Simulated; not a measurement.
**Atomic calculation for Sg**

The neutral seaborgium atom in the configuration [Rn] 5f14 6d4 7s2 (high spin). It sits in a hard spherical wall of radius 15 bohr. Computed at this level: scalar-relativistic Kohn-Sham, r2SCAN, spin-polarised, spherical densities, finite nucleus (the in-house radial solver).

### The input
```
Z 106
configuration [Rn] 5f14 6d4 7s2 7p0 6f0 7d0
relativity scalar-relativistic
functional r2scan,r2scan
spin polarised
nucleus finite rms 5.9666 fm
wall 15 bohr
c 137.035999084
```

Energies in input and log are in hartree, lengths in bohr (the nuclear radius in fm).

### Output
```
1s      1   1.0000       -6095.60640430
2s      1   1.0000       -1209.79496127
2p      1   3.0000        -942.82794489
3s      1   1.0000        -319.58292808
3p      1   3.0000        -247.52461278
3d      1   5.0000        -198.35707288
4s      1   1.0000         -88.49920556
4p      1   3.0000         -65.06878032
4d      1   5.0000         -46.24311372
4f      1   7.0000         -27.99287790
5s      1   1.0000         -21.48615480
5p      1   3.0000         -13.88680394
5d      1   5.0000          -7.22414124
5f      1   7.0000          -1.10556391
6s      1   1.0000          -3.38667931
6p      1   3.0000          -1.54335364
6d      1   4.0000          -0.17174553
7s      1   1.0000          -0.28882229
7p      1   0.0000          -0.04113885
6f      1   0.0000           0.09619675
7d      1   0.0000           0.05819879
1s      2   1.0000       -6095.60684352
2s      2   1.0000       -1209.79061669
2p      2   3.0000        -942.82419507
3s      2   1.0000        -319.58285480
3p      2   3.0000        -247.52442723
3d      2   5.0000        -198.35501470
4s      2   1.0000         -88.49681376
4p      2   3.0000         -65.06715797
4d      2   5.0000         -46.24073166
4f      2   7.0000         -27.99046114
5s      2   1.0000         -21.47825200
5p      2   3.0000         -13.88084018
5d      2   5.0000          -7.21976311
5f      2   7.0000          -1.09046999
6s      2   1.0000          -3.35732426
6p      2   3.0000          -1.46766915
6d      2   0.0000          -0.06671401
7s      2   1.0000          -0.20828571
7p      2   0.0000          -0.00814003
6f      2   0.0000           0.21470510
7d      2   0.0000           0.15480527
Etot -40459.538100653175
Ekin 51261.59276045315
Encl -105785.0210102089
Eh 14678.031111922419
Exc -614.1409628198487
err 3.2407445557013074e-06
it 12
```

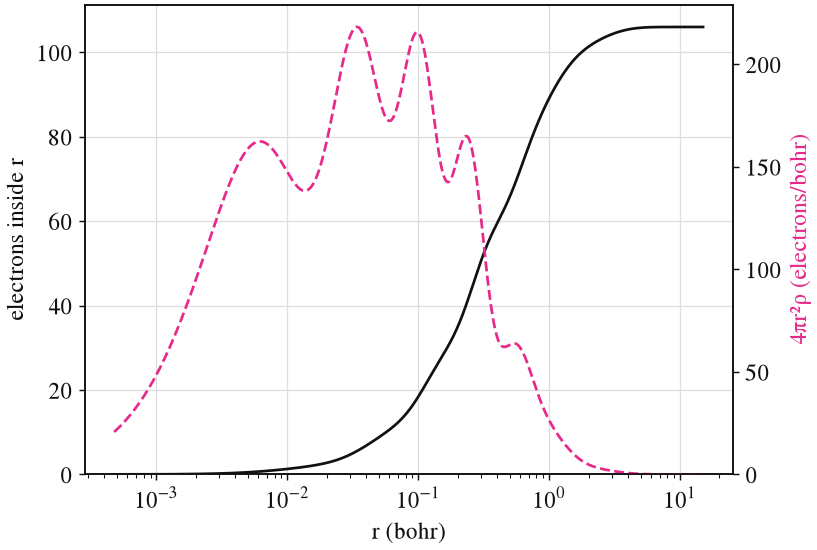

Figure 1. The number of electrons inside radius r (solid) and the radial density 4πr²ρ (dashed). The count levels off at 106 electrons. Half of them lie within 0.322 bohr, 90 % within 1.32 bohr and 99 % within 3.48 bohr. The radial density has minima at 0.0136, 0.0606, 0.169 and 0.455 bohr, where the count stands at 1.8, 10.6, 30.3 and 62.9; these part the shells that the density resolves.

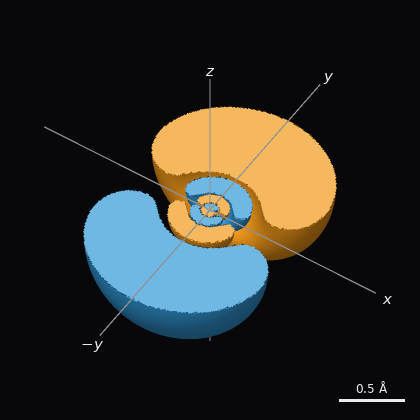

Figure 2. One occupied orbital of down spin is shown. The surface of constant |ψ| that holds about 85 % of the electron is drawn, orange where ψ is positive and blue where it is negative, with the half in front of the xy plane cut away and the cut face painted. The radial function comes from the spherical calculation and is multiplied by a real spherical harmonic; the overall sign is chosen so that the largest lobe of P(r) is positive; at the scalar-relativistic level it is the large component. It is 6p(y) of down spin. It has the nodal plane xz and 4 radial nodes, at r = 0.0490, 0.139, 0.313 and 0.683 bohr; only the outer 3 can be made out at this scale. The outermost maximum of P² lies at 1.21 bohr, ⟨r⟩ = 1.36 bohr, 90 % of the charge lies within 1.96 bohr, and the eigenvalue is −39.9 eV, with 3 electrons in the shell for this spin.

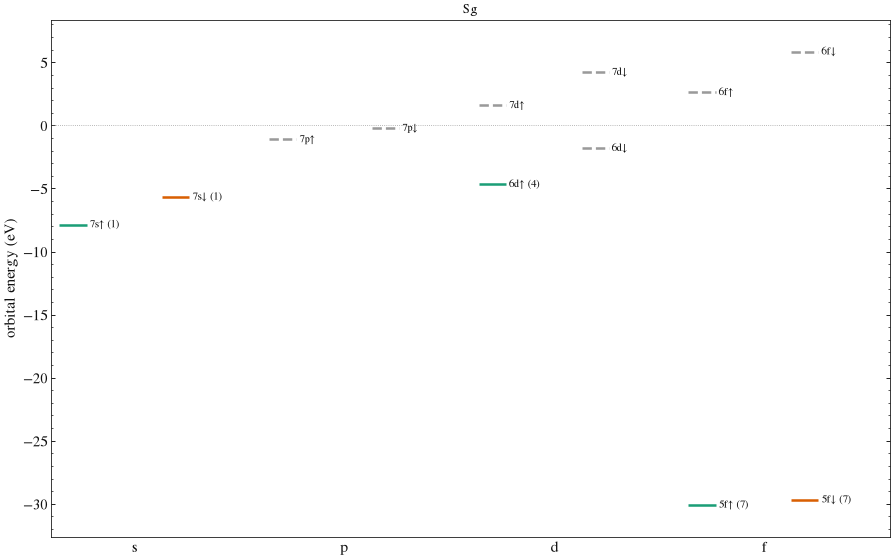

Figure 3. The outer levels are drawn (occupations in brackets, up spins at the left of each column and down spins at the right, empty levels dashed). The highest occupied level is 6d up at −4.67 eV. From the top down the occupied levels run 6d up (−4.67 eV), 7s down (−5.67 eV), 7s up (−7.86 eV), 5f down (−29.7 eV), 5f up (−30.1 eV). The lowest empty level drawn is 6d down at −1.82 eV. The largest exchange splitting (down less up) among the shells drawn in both spins is that of 6f, 3.22 eV.

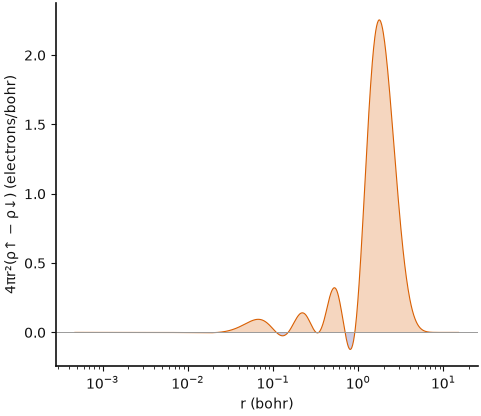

Figure 4. The radial spin density. The curve integrates to 4 unpaired electrons, held by 6d (+4). Its largest value, 2.25 electrons/bohr, lies near r = 1.8 bohr. Regions of the opposite sign hold 0.018 electrons in all, from the polarisation of filled shells.

### Results in brief

| quantity | value |
| --- | --- |
| outcome | converged |
| total energy | −40459.5381 hartree |
| kinetic energy | 51261.5928 hartree |
| electron–nucleus energy | −105785.0210 hartree |
| Hartree energy | 14678.0311 hartree |
| exchange–correlation energy | −614.140963 hartree |
| radius at density 0.001 e/bohr³ | 4.78 bohr |
| pressure on the wall | 6.17×10⁻⁶ GPa |
| SCF iterations | 12 |
| hardware | 1 CPU thread, shared host |

Timing: the run behind this needed 0.27 s on one thread (processor not recorded).
